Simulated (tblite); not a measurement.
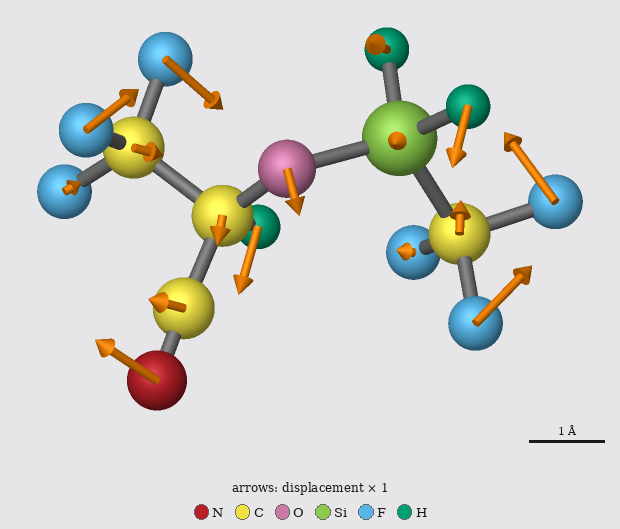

This is a relaxation of C4H3F6NOSi. The starting structure is drawn; orange arrows show the displacements, at their true length. The two geometries are superimposed by the best rigid fit.

A ball-and-stick model, seen face on.

Computed with tblite, GFN2-xTB geometry optimisation, gas phase. 

Describe the change and its energy.

The atom that moves furthest after the best rigid fit is an F atom (1.36 Å). By element the largest moves are F 1.36 Å, N 1.19 Å, H 0.99 Å, O 0.66 Å, C 0.64 Å, Si 0.33 Å. Near-neighbour distances that change, for instance: C–Si 1.843 → 1.962 Å, C–F 1.393 → 1.333 Å, O–Si 1.681 → 1.624 Å, C–F 1.402 → 1.347 Å. Bond angles that change, for instance: H–Si–H 105.3° → 121.3°, C–O–Si 119.2° → 134.5°, O–Si–H 111.6° → 98.2°. Among other motions, groups turn about C–O by about 65°. Over 156 geometry steps the energy falls by 90.6 kJ/mol.

Timing: the GFN2-xTB geometry optimisation behind this (16 atoms in its input) took 2.6 s on 2 threads of AMD EPYC 7R43, with a peak memory of 0.18 GiB. The host was shared with other jobs, which can slow a run.
